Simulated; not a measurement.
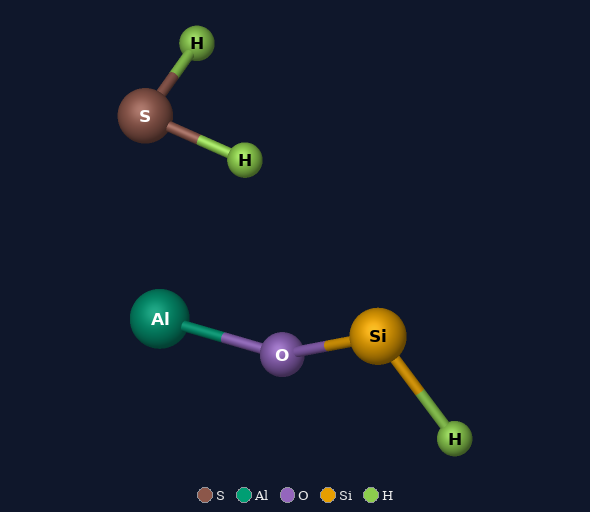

The computed structure is the end point of a PBE0-D4/def2-TZVP optimisation. No frequency run is at hand to confirm it as a minimum. Level of theory: RKS PBE0-D4/def2-TZVPP.

Predict the main results.

The species is AlH₃OSSi.
- HOMO energy (Kohn–Sham orbital): −6.18 eV
- LUMO energy (Kohn–Sham orbital): −2.14 eV
- HOMO–LUMO gap: 4.05 eV
- dispersion correction: −19.3 kJ/mol

Cost: the PBE0-D4/def2-TZVPP run behind this (7 atoms in its input) needed 4.3 s of wall time on 2 threads of Arm Neoverse V1. The host was shared, and the program was a development build.
